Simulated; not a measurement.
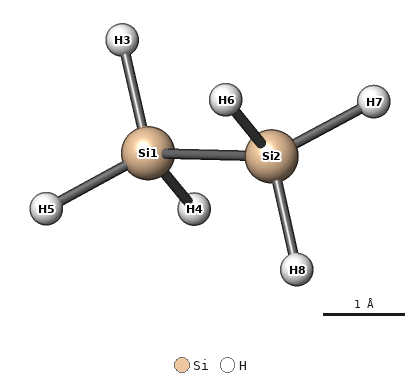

Figure 1. The starting structure (ball-and-stick view, seen at a tilt; atoms are numbered from 1 in the order of the input). Bond lengths as drawn: H–Si 1.49 Å and Si–Si 2.36 Å.

## Nudged elastic band, with input and output: Si₂H₆

- system: Si₂H₆, SMILES [SiH3][SiH3]
- method: RKS B3LYP/def2-SVP

It belongs to a series of runs on one base structure; here: band between the two ends. Figures and captions count atoms from 1; the log counts them from 0 in places.

## The program's output
```
Engine: dft, x86_64-unknown-linux-gnu
Functional definition: B3LYP
  parameter a0 = 0.2
  parameter ax = 0.72
  parameter ac = 0.81
  exchange = (1 - a0 - ax)*slater_x + ax*b88_x + a0*exact_x
  correlation = (1 - ac)*vwn_rpa_c + ac*lyp_c
679 factors; integrals over basis functions are off by at most 1.8e-4 eV
mean field evaluation 1: about -15848.4127 eV, gradient 1.0e1 eV
mean field evaluation 2: about -15848.8170 eV, gradient 3.0e0 eV
mean field evaluation 4: about -15848.8548 eV, gradient 8.5e-2 eV
mean field evaluation 8: about -15848.8534 eV, gradient 4.9e-5 eV
mean field -15848.85344438 eV, -582.4346213424 hartree, gradient 4.9e-5 eV, S^2 0.000000; 0 other end points of the search recorded, 0 dependent functions left out
the calculation of the forces begins
reference -15848.85369319 eV, -582.4346304859 hartree; 17, 17 occupied and 49, 49 virtual orbitals, 679 factors
679 factors; integrals over basis functions are off by at most 4.1e-4 eV
mean field evaluation 16: about -15848.8499 eV, gradient 5.7e-4 eV
mean field -15848.84994500 eV, -582.4344927422 hartree, gradient 8.8e-5 eV, S^2 0.000000; 0 other end points of the search recorded, 0 dependent functions left out
[... from here on the field's lines of each further geometry are left out, up to the last ...]
NEB iter   1: max|band force component| = 1.110e0 eV/Å  barrier→ = 0.1083 eV  barrier← = 0.1048 eV  Δτ_max = 0.0923 Å  (167 SCF iters)
NEB iter   2: max|band force component| = 1.337e-1 eV/Å  barrier→ = 0.0549 eV  barrier← = 0.0514 eV  CI = image 4  Δτ_max = 0.0541 Å  (133 SCF iters)
the calculation of the forces begins
reference -15848.85274643 eV, -582.4345956929 hartree; 17, 17 occupied and 49, 49 virtual orbitals, 679 factors
679 factors; integrals over basis functions are off by at most 2.3e-4 eV
mean field -15848.81243001 eV, -582.4331140918 hartree, gradient 1.4e-5 eV, S^2 0.000000; 1 other end points of the search recorded, 0 dependent functions left out
the calculation of the forces begins
reference -15848.81267827 eV, -582.4331232154 hartree; 17, 17 occupied and 49, 49 virtual orbitals, 679 factors
NEB iter   3: max|band force component| = 3.875e-2 eV/Å  barrier→ = 0.0410 eV  barrier← = 0.0375 eV  CI = image 4  Δτ_max = 0.0000 Å  (271 SCF iters)
```

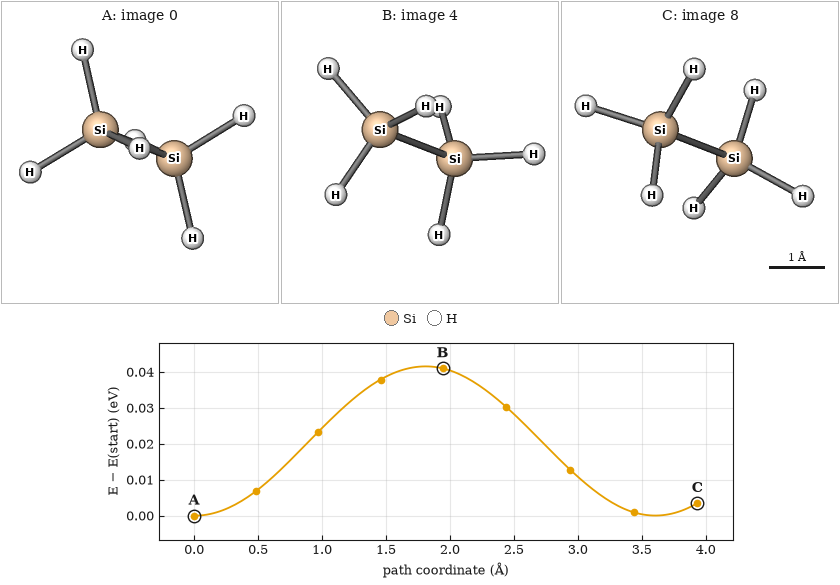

Figure 2. Images of the last band (counted from 0; ball-and-stick, seen at a tilt) above the energy along the path; the line is a cubic interpolation that uses the forces. The highest image is number 4, 0.041 eV above the start and 0.038 eV above the end (the climbing image); the end lies 0.003 eV above the start. The path is 3.93 Å long. The band converged in 3 iterations.

```
Total energy: -15848.81267827 eV, -582.4331232154 hartree
Atom 0 at    -0.346037     0.498595    -1.021394 Å, force     0.013440    -0.019055     0.038750 eV/Å
Atom 1 at     0.369139    -0.513077     1.007304 Å, force    -0.013701     0.019751    -0.038335 eV/Å
Atom 2 at     0.648959     0.260562    -2.109482 Å, force     0.005276    -0.011478     0.015191 eV/Å
Atom 3 at    -1.658913    -0.064207    -1.457548 Å, force     0.003369    -0.006641     0.018083 eV/Å
Atom 4 at    -0.504569     1.973515    -0.847832 Å, force     0.008869    -0.006810     0.015833 eV/Å
Atom 5 at     0.421334     0.494131     2.108869 Å, force    -0.008814     0.008257    -0.014919 eV/Å
Atom 6 at     1.731407    -1.104906     0.850537 Å, force    -0.003534     0.010659    -0.016230 eV/Å
Atom 7 at    -0.569221    -1.601613     1.413745 Å, force    -0.004905     0.005317    -0.018373 eV/Å
Dipole moment:     0.000040    -0.000121    -0.000071 e Å
this run last wrote the band of iteration 3 to [file]
```

## The last band as extended XYZ (Å, eV, eV/Å)
```
8
Properties=species:S:1:pos:R:3:forces:R:3 image=0 energy=-15848.85344
Si   -0.3427    0.4937   -1.0131   -0.0028  -0.0004   0.0050
Si    0.3659   -0.5086    0.9989    0.0025   0.0016  -0.0047
H     0.8349    0.9576   -1.8054    0.0034  -0.0014   0.0013
H    -1.1160   -0.4838   -1.8356   -0.0009  -0.0028  -0.0002
H    -1.2161    1.6698   -0.7240   -0.0018   0.0030   0.0001
H     1.1471    0.4674    1.8154    0.0011   0.0025   0.0013
H     1.2315   -1.6910    0.7119    0.0018  -0.0026  -0.0011
H    -0.8124   -0.9622    1.7962   -0.0033   0.0001  -0.0018
8
Properties=species:S:1:pos:R:3:forces:R:3 image=1 energy=-15848.84655
Si   -0.3440    0.4952   -1.0153    0.0058  -0.0086   0.0185
Si    0.3671   -0.5098    1.0012   -0.0059   0.0094  -0.0180
H     0.8276    0.7815   -1.8963    0.0024   0.0056   0.0125
H    -1.2784   -0.4108   -1.7480    0.0119  -0.0070   0.0027
H    -1.0517    1.7802   -0.7346   -0.0062  -0.0102   0.0068
H     0.9759    0.5116    1.9050    0.0066   0.0001  -0.0121
H     1.3856   -1.5670    0.7258   -0.0115  -0.0026  -0.0076
H    -0.7900   -1.1379    1.7065   -0.0031   0.0132  -0.0028
8
Properties=species:S:1:pos:R:3:forces:R:3 image=2 energy=-15848.83006
Si   -0.3452    0.4970   -1.0187    0.0106  -0.0154   0.0318
Si    0.3682   -0.5116    1.0046   -0.0108   0.0162  -0.0314
H     0.7921    0.6057   -1.9808    0.0085   0.0054   0.0191
H    -1.4253   -0.3133   -1.6571    0.0145  -0.0145   0.0069
H    -0.8763    1.8691   -0.7617   -0.0080  -0.0120   0.0155
H     0.7960    0.5291    1.9868    0.0083   0.0062  -0.0185
H     1.5222   -1.4268    0.7568   -0.0137  -0.0038  -0.0163
H    -0.7397   -1.3063    1.6143   -0.0094   0.0180  -0.0070
8
Properties=species:S:1:pos:R:3:forces:R:3 image=3 energy=-15848.81554
Si   -0.3459    0.4982   -1.0208    0.0119  -0.0170   0.0348
Si    0.3690   -0.5127    1.0067   -0.0121   0.0177  -0.0344
H     0.7322    0.4310   -2.0524    0.0084  -0.0013   0.0189
H    -1.5530   -0.1970   -1.5597    0.0107  -0.0129   0.0121
H    -0.6928    1.9340   -0.7997   -0.0018  -0.0104   0.0174
H     0.6100    0.5232    2.0553    0.0019   0.0082  -0.0184
H     1.6383   -1.2719    0.7987   -0.0102   0.0017  -0.0180
H    -0.6657   -1.4619    1.5161   -0.0088   0.0140  -0.0123
8
Properties=species:S:1:pos:R:3:forces:R:3 image=4 energy=-15848.81243
Si   -0.3460    0.4986   -1.0214    0.0134  -0.0191   0.0387
Si    0.3691   -0.5131    1.0073   -0.0137   0.0198  -0.0383
H     0.6490    0.2606   -2.1095    0.0053  -0.0115   0.0152
H    -1.6589   -0.0642   -1.4575    0.0034  -0.0066   0.0181
H    -0.5046    1.9735   -0.8478    0.0089  -0.0068   0.0158
H     0.4213    0.4941    2.1089   -0.0088   0.0083  -0.0149
H     1.7314   -1.1049    0.8505   -0.0035   0.0107  -0.0162
H    -0.5692   -1.6016    1.4137   -0.0049   0.0053  -0.0184
8
Properties=species:S:1:pos:R:3:forces:R:3 image=5 energy=-15848.82320
Si   -0.3454    0.4979   -1.0197    0.0126  -0.0180   0.0363
Si    0.3685   -0.5123    1.0056   -0.0129   0.0186  -0.0359
H     0.5416    0.0930   -2.1509   -0.0005  -0.0181   0.0111
H    -1.7427    0.0860   -1.3488   -0.0013   0.0015   0.0209
H    -0.3099    1.9865   -0.9056    0.0172  -0.0051   0.0110
H     0.2284    0.4414    2.1463   -0.0170   0.0047  -0.0110
H     1.8010   -0.9241    0.9119    0.0004   0.0180  -0.0112
H    -0.4495   -1.7253    1.3054    0.0015  -0.0015  -0.0212
8
Properties=species:S:1:pos:R:3:forces:R:3 image=6 energy=-15848.84061
Si   -0.3444    0.4966   -1.0169    0.0089  -0.0127   0.0253
Si    0.3675   -0.5110    1.0028   -0.0093   0.0131  -0.0250
H     0.4130   -0.0623   -2.1766   -0.0039  -0.0163   0.0117
H    -1.8001    0.2486   -1.2409    0.0014   0.0040   0.0199
H    -0.1188    1.9724   -0.9736    0.0168  -0.0079   0.0085
H     0.0411    0.3649    2.1678   -0.0163   0.0010  -0.0117
H     1.8436   -0.7385    0.9830   -0.0024   0.0185  -0.0087
H    -0.3099   -1.8277    1.1985    0.0047   0.0003  -0.0201
8
Properties=species:S:1:pos:R:3:forces:R:3 image=7 energy=-15848.85250
Si   -0.3434    0.4954   -1.0142    0.0058  -0.0085   0.0167
Si    0.3666   -0.5097    1.0002   -0.0063   0.0087  -0.0165
H     0.2658   -0.2019   -2.1862   -0.0020  -0.0044   0.0077
H    -1.8301    0.4204   -1.1364    0.0042   0.0008   0.0079
H     0.0648    1.9317   -1.0505    0.0051  -0.0064   0.0042
H    -0.1365    0.2662    2.1731   -0.0045  -0.0008  -0.0075
H     1.8583   -0.5524    1.0627   -0.0045   0.0068  -0.0044
H    -0.1535   -1.9066    1.0956    0.0022   0.0038  -0.0081
8
Properties=species:S:1:pos:R:3:forces:R:3 image=8 energy=-15848.84994
Si   -0.3427    0.4949   -1.0128   -0.0009   0.0024  -0.0029
Si    0.3661   -0.5093    0.9987    0.0022  -0.0004   0.0029
H     0.1013   -0.3203   -2.1829    0.0044   0.0081   0.0015
H    -1.8323    0.6004   -1.0413    0.0045  -0.0084  -0.0053
H     0.2349    1.8665   -1.1393   -0.0081  -0.0025   0.0037
H    -0.2994    0.1447    2.1649    0.0092   0.0012  -0.0008
H     1.8453   -0.3719    1.1540   -0.0046  -0.0075  -0.0039
H     0.0189   -1.9620    1.0029   -0.0067   0.0071   0.0049
```

This output came from the following input.

## Input file
```yaml
crystal:
  periodic: [false, false, false]
  atoms:
    - { symbol: Si, position_ang: [-0.342743, 0.493687, -1.013144] }
    - { symbol: Si, position_ang: [0.365856, -0.508609, 0.998854] }
    - { symbol: H, position_ang: [0.834913, 0.957557, -1.80542] }
    - { symbol: H, position_ang: [-1.115995, -0.48375, -1.835561] }
    - { symbol: H, position_ang: [-1.216094, 1.669822, -0.724014] }
    - { symbol: H, position_ang: [1.14707, 0.467419, 1.815392] }
    - { symbol: H, position_ang: [1.231459, -1.690952, 0.711863] }
    - { symbol: H, position_ang: [-0.812367, -0.962174, 1.796229] }
basis:
  gaussian: { orbitals: def2-SVP }
hamiltonian:
  xc: b3lyp
neb:
  order_check: false
  images: 7
  f_tol: 0.05
  max_iterations: 60
  initial_path: idpp
  final_atoms:
    - { symbol: Si, position_ang: [-0.34278273, 0.4943514, -1.01298022] }
    - { symbol: Si, position_ang: [0.36616901, -0.50877995, 0.99887886] }
    - { symbol: H, position_ang: [0.10125935, -0.32128989, -2.18271093] }
    - { symbol: H, position_ang: [-1.83239764, 0.59973669, -1.04155698] }
    - { symbol: H, position_ang: [0.23473217, 1.86594541, -1.14021402] }
    - { symbol: H, position_ang: [-0.29931803, 0.14571152, 2.16485866] }
    - { symbol: H, position_ang: [1.84532419, -0.37117021, 1.15413798] }
    - { symbol: H, position_ang: [0.01911268, -1.96150496, 1.00378564] }
```

Run as:
```bash
dft run input.yaml --threads 1 --pin off --max-ram 2048MiB --backend cpu --events-out ev --progress --plain --runs-dir out
```

## Results in brief

```csv
quantity,value
outcome,converged
"highest image above the start",0.041 eV
"highest image above the end",0.037 eV
hardware,"1 thread of Intel Xeon (Granite Rapids), 128 GiB of memory available, shared host"
wall time,24 s
peak memory,0.13 GiB
```

Whether the highest image is a saddle point, and of what order, was not checked.
